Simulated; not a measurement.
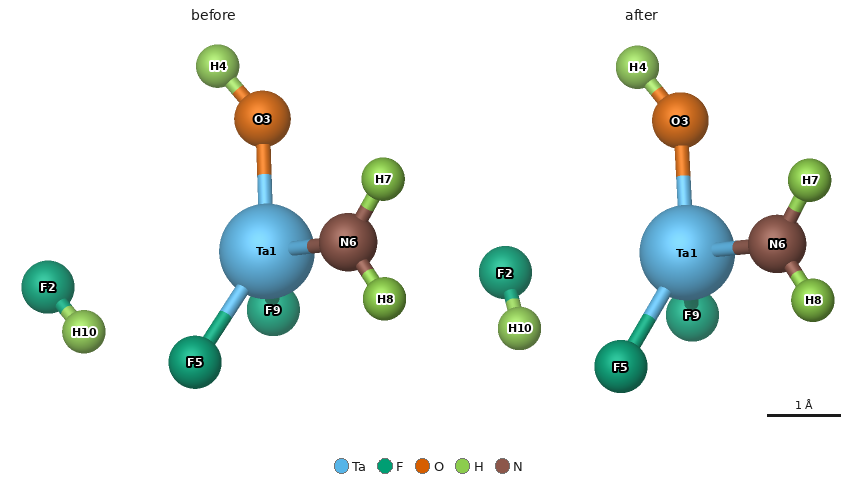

The structure of TaNH4OF3 (multiplicity 2) before (left) and after (right) a relaxation, at one scale.

Style: ball-and-stick. Shown at a tilt.

The run was meant to prepare an end point of a later path (reaction) calculation, from a guessed geometry; whether the relaxed structure still is that end point isn't judged here.

Computed with UKS PBE/def2-SVP.

Input
```yaml
crystal:
  periodic: [false, false, false]
  atoms:
    - { symbol: Ta, position_ang: [-0.249287, 0.138329, 0.160044] }
    - { symbol: F, position_ang: [2.723358, -0.819477, 0.024603] }
    - { symbol: O, position_ang: [-0.385396, -0.063761, 2.032498] }
    - { symbol: H, position_ang: [0.153073, -0.184316, 2.831222] }
    - { symbol: F, position_ang: [0.933566, 0.465707, -1.341129] }
    - { symbol: "N", position_ang: [-1.180091, 1.882912, -0.015779] }
    - { symbol: H, position_ang: [-1.701042, 2.282009, 0.773369] }
    - { symbol: H, position_ang: [-1.566214, 2.258742, -0.88966] }
    - { symbol: F, position_ang: [-0.477269, -1.667597, -0.434865] }
    - { symbol: H, position_ang: [2.339602, -0.351648, -0.693205] }
magnetization:
  spin_polarized: true
  initial_magnetization: 1
basis:
  gaussian: { orbitals: def2-SVP }
hamiltonian:
  xc: pbe
relax:
  f_tol: 0.03
  max_steps: 50
```

Run as
```bash
dft run input.yaml --threads 4 --pin off --max-ram 5120MiB --backend cpu --events-out ev --progress --plain --runs-dir out
```

**What changed between the two?**

F2 moves most after the best rigid fit: 0.46 Å. Largest moves by element: F 0.46 Å, O 0.15 Å, H 0.12 Å, Ta 0.11 Å, N 0.06 Å. Some distances before and after: Ta1–F2 3.126 → 2.623 Å, Ta1–H10 2.770 → 2.555 Å, F2–H10 0.939 → 0.958 Å, Ta1–F5 1.939 → 1.953 Å. Among the angles between lasting bonds that change: N6–Ta1–F9 138.2° → 134.2°, Ta1–O3–H4 142.1° → 145.1°. Over 7 accepted moves (8 points after the start) the energy falls by 1.32 kcal/mol. Largest force component: 0.43 eV/Å at the start, 0.025 eV/Å at the end. The line search rejected the trial step at point 5 of the run, counted from 0.

Timing: the PBE/def2-SVP relaxation behind this (10 atoms in its input) took 12 s of wall time on 4 threads of AMD EPYC 9R45 (Zen 5), with a peak memory of 0.24 GiB. The host was shared, and the program was a development build.
